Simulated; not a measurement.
# One shape, several levels: C5H4O3 (citraconic anhydride)

Aim: a comparison of 6 runs (HF/3-21G, CAM-B3LYP/6-31G*, PBE0/6-31G*, SVWN5/6-31G*, r2SCAN/6-31G*, B3LYP/6-31G*) of C5H4O3 (citraconic anhydride). 

The results are computed with an electronic-structure code.

40 further runs of the same task are left out: 40 set aside as unsound or not needed. Runs told in other sessions of the task aren't counted.

## Step 1: The system as given

C5H4O3: 12 atoms, total charge 0, spin state singlet. As SMILES, `CC1=CC(=O)OC1=O`. The C3–H12 distance was set to 1.620 Å, away from the relaxed value. At this shape a bond of the SMILES string is far longer than usual.

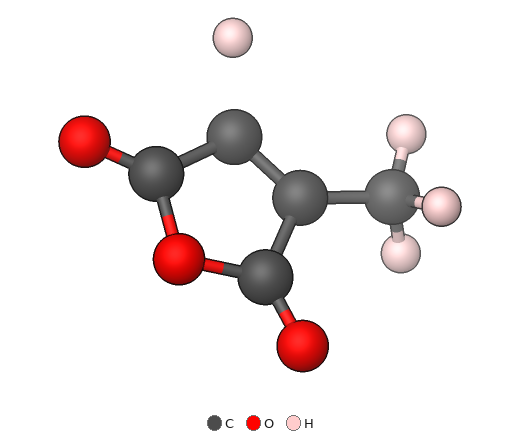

Viewed from a chosen angle; carbon dark grey, oxygen red, hydrogen pink.

## Step 2: A single-point energy at HF/3-21G (run 1)

Contents of run.yaml:

```yaml
basis:
  gaussian:
    orbitals: 3-21G.json
crystal:
  periodic: [false, false, false]
  atoms:
    - {symbol: C, position_ang: [0.256899, -1.726906, 0.123116]}
    - {symbol: C, position_ang: [-0.325241, -0.374966, 0.226166]}
    - {symbol: C, position_ang: [0.110369, 0.816474, -0.179724]}
    - {symbol: C, position_ang: [-0.887931, 1.836094, 0.191196]}
    - {symbol: O, position_ang: [-0.885631, 3.010004, 0.015076]}
    - {symbol: O, position_ang: [-1.932281, 1.191874, 0.834296]}
    - {symbol: C, position_ang: [-1.646391, -0.148026, 0.884276]}
    - {symbol: O, position_ang: [-2.371881, -0.946216, 1.383206]}
    - {symbol: H, position_ang: [0.383099, -2.158706, 1.119436]}
    - {symbol: H, position_ang: [1.219099, -1.711576, -0.386604]}
    - {symbol: H, position_ang: [-0.425911, -2.390296, -0.414124]}
    - {symbol: H, position_ang: [1.480870, 1.199160, -0.954740]}
output: {orbitals: {seedname: orbitals}}
hamiltonian:
  xc: hf
accuracy: high
```

The basis set 3-21G is read from a file made from the Basis Set Exchange's data (not shown).

Run with:

```bash
$ dft run run.yaml --threads 1 --pin off --max-ram 3480MiB --events-out events.jsonl --progress --plain --runs-dir runs
```

The program printed:

```text
Warning: RAYON_NUM_THREADS=1 ignored (pool sized by the plan → 1); use --threads N
Functional definition: HF
  name "HF"
  exchange = exact_x
  correlation = 0
1909 factors; integrals over basis functions are off by at most 3.1e-8 eV
mean field evaluation 1: about -11253.6686 eV, gradient 5.4e1 eV
mean field evaluation 2: about -11254.3272 eV, gradient 5.4e1 eV
mean field evaluation 4: about -11260.9367 eV, gradient 5.1e0 eV
mean field evaluation 8: about -11261.0746 eV, gradient 7.5e-1 eV
mean field evaluation 16: about -11261.0793 eV, gradient 5.2e-6 eV
mean field -11261.07934132 eV, -413.8370327597 hartree, gradient 2.3e-8 eV, S^2 0.000000; 0 other end points of the search recorded, 0 dependent functions left out
reference -11261.07934132 eV, -413.8370327597 hartree; 29, 29 occupied and 51, 51 virtual orbitals, 1909 factors
Total energy: -11261.07934132 eV, -413.8370327597 hartree
```

It took 1.9 s on 1 thread of Intel Xeon Platinum 8488C (Sapphire Rapids), shared host; peak memory 0.24 GiB.

## Step 3: A single-point energy at CAM-B3LYP/6-31G(d) (spherical functions) (run 2)

Contents of job.yaml:

```yaml
crystal:
  periodic: [false, false, false]
  atoms:
    - symbol: C
      position_ang: [0.256899, -1.726906, 0.123116]
    - symbol: C
      position_ang: [-0.325241, -0.374966, 0.226166]
    - symbol: C
      position_ang: [0.110369, 0.816474, -0.179724]
    - symbol: C
      position_ang: [-0.887931, 1.836094, 0.191196]
    - symbol: O
      position_ang: [-0.885631, 3.010004, 0.015076]
    - symbol: O
      position_ang: [-1.932281, 1.191874, 0.834296]
    - symbol: C
      position_ang: [-1.646391, -0.148026, 0.884276]
    - symbol: O
      position_ang: [-2.371881, -0.946216, 1.383206]
    - symbol: H
      position_ang: [0.383099, -2.158706, 1.119436]
    - symbol: H
      position_ang: [1.219099, -1.711576, -0.386604]
    - symbol: H
      position_ang: [-0.425911, -2.390296, -0.414124]
    - symbol: H
      position_ang: [1.480870, 1.199160, -0.954740]
basis:
  gaussian: {orbitals: 6-31G_st_-spherical.json}
hamiltonian: {xc: {name: CAM-B3LYP}}
accuracy: high
output: {orbitals: {seedname: orbitals}}
```

The basis set 6-31G* is read from a file made from the Basis Set Exchange's data (not shown).

Run with:

```bash
$ dft run job.yaml --threads 1 --pin off --max-ram 3480MiB --events-out events.jsonl --progress --plain --runs-dir runs
```

The program printed:

```text
Warning: RAYON_NUM_THREADS=1 ignored (pool sized by the plan → 1); use --threads N
Functional definition: CAM-B3LYP
  name "CAM-B3LYP"
  parameter alpha = 0.19
  parameter beta = 0.46
  parameter omega = 0.33/bohr
  parameter ac = 0.81
  exchange = (1 - alpha - beta)*b88_x + beta*b88_x_sr(omega) + alpha*exact_x + beta*exact_x_lr(omega)
  correlation = (1 - ac)*vwn5_c + ac*lyp_c
2893 factors; integrals over basis functions are off by at most 8.1e-9 eV
504 factors; integrals over basis functions are off by at most 2.0e-9 eV
mean field evaluation 1: about -11375.0623 eV, gradient 6.7e1 eV
mean field evaluation 2: about -11367.5408 eV, gradient 9.8e1 eV
mean field evaluation 4: about -11383.3941 eV, gradient 4.1e0 eV
mean field evaluation 8: about -11383.7409 eV, gradient 4.5e-1 eV
mean field evaluation 16: about -11383.7413 eV, gradient 4.1e-4 eV
mean field -11383.74134198 eV, -418.3447781409 hartree, gradient 8.8e-8 eV, S^2 0.000000; 0 other end points of the search recorded, 0 dependent functions left out
reference -11383.74135959 eV, -418.3447787880 hartree; 29, 29 occupied and 91, 91 virtual orbitals, 2893 factors
Total energy: -11383.74135959 eV, -418.3447787880 hartree
```

Wall time 17 s (1 thread of Intel Xeon Platinum 8488C (Sapphire Rapids), shared host); peak memory 0.61 GiB.

Runs 3 to 5 aren't shown in full; the table further down has their settings and results.

## Step 4: The energy at B3LYP/6-31G(d) (Cartesian functions) (run 6)

Contents of input.yaml:

```yaml
crystal:
  periodic: [false, false, false]
  atoms:
    - {symbol: C, position_ang: [0.256899, -1.726906, 0.123116]}
    - {symbol: C, position_ang: [-0.325241, -0.374966, 0.226166]}
    - {symbol: C, position_ang: [0.110369, 0.816474, -0.179724]}
    - {symbol: C, position_ang: [-0.887931, 1.836094, 0.191196]}
    - {symbol: O, position_ang: [-0.885631, 3.010004, 0.015076]}
    - {symbol: O, position_ang: [-1.932281, 1.191874, 0.834296]}
    - {symbol: C, position_ang: [-1.646391, -0.148026, 0.884276]}
    - {symbol: O, position_ang: [-2.371881, -0.946216, 1.383206]}
    - {symbol: H, position_ang: [0.383099, -2.158706, 1.119436]}
    - {symbol: H, position_ang: [1.219099, -1.711576, -0.386604]}
    - {symbol: H, position_ang: [-0.425911, -2.390296, -0.414124]}
    - {symbol: H, position_ang: [1.480870, 1.199160, -0.954740]}
basis:
  gaussian: {orbitals: "6-31G*"}
hamiltonian: {xc: {name: B3LYP}}
accuracy: high
output: {orbitals: {seedname: orbitals}}
```

Run with:

```bash
$ dft run input.yaml --threads 1 --pin off --max-ram 3480MiB --events-out events.jsonl --progress --plain --runs-dir runs
```

The program printed:

```text
Warning: RAYON_NUM_THREADS=1 ignored (pool sized by the plan → 1); use --threads N
Functional definition: B3LYP
  name "B3LYP"
  parameter a0 = 0.2
  parameter ax = 0.72
[... 1 set-up line as earlier in the session ...]
  exchange = (1 - a0 - ax)*slater_x + ax*b88_x + a0*exact_x
  correlation = (1 - ac)*vwn_rpa_c + ac*lyp_c
2939 factors; integrals over basis functions are off by at most 1.0e-8 eV
mean field evaluation 1: about -11378.8576 eV, gradient 7.2e1 eV
mean field evaluation 2: about -11360.6660 eV, gradient 1.2e2 eV
mean field evaluation 4: about -11388.6306 eV, gradient 6.7e0 eV
mean field evaluation 8: about -11388.8776 eV, gradient 1.0e0 eV
mean field evaluation 16: about -11388.8805 eV, gradient 4.2e-4 eV
mean field -11388.88054471 eV, -418.5336403575 hartree, gradient 2.9e-8 eV, S^2 0.000000; 0 other end points of the search recorded, 0 dependent functions left out
reference -11388.88058095 eV, -418.5336416894 hartree; 29, 29 occupied and 99, 99 virtual orbitals, 2939 factors
Total energy: -11388.88058095 eV, -418.5336416894 hartree
```

It took 13 s on 1 thread of Intel Xeon Platinum 8488C (Sapphire Rapids), shared host; peak memory 0.57 GiB.

## Step 5: All runs side by side

| run | level | Cartesian functions | energy (Eh) | HOMO energy (eV) | LUMO energy (eV) | HOMO–LUMO gap (eV) | wall time |
| --- | --- | --- | --- | --- | --- | --- | --- |
| 1 | HF/3-21G | no | -413.837033 | -11.54 | 0.93 | 12.47 | 1.9 s |
| 2 | CAM-B3LYP/6-31G* (spherical functions) | no | -418.344779 | -9.71 | -1.49 | 8.23 | 17 s |
| 3 | PBE0/6-31G* (spherical functions) | no | -418.070932 | -8.34 | -2.70 | 5.64 | 13 s |
| 4 | SVWN5/6-31G* (spherical functions) | no | -415.183995 | -6.75 | -3.74 | 3.01 | 7.5 s |
| 5 | r2SCAN/6-31G* (spherical functions) | no | -418.314608 | -7.06 | -3.56 | 3.50 | 17 s |
| 6 | B3LYP/6-31G* (Cartesian functions) | yes | -418.533642 | -8.02 | -2.85 | 5.17 | 13 s |

## Step 6: Outcome

```
            quantity          value
 run 6: total energy  -418.53364 Eh
  run 6: HOMO energy       -8.02 eV
  run 6: LUMO energy       -2.85 eV
run 6: HOMO–LUMO gap        5.17 eV
```

**Reading.** The HOMO–LUMO gap runs from 3.01 eV (SVWN5/6-31G*) to 12.47 eV (HF/3-21G). The two ends differ in method and basis. Totals of different functionals can't be ranked against each other. In all runs a closed-shell determinant meets a far-stretched bond; if it breaks into open shells, such a determinant describes it badly, and no broken-symmetry solution was shown. All runs together took 69 s, the longest 17 s.
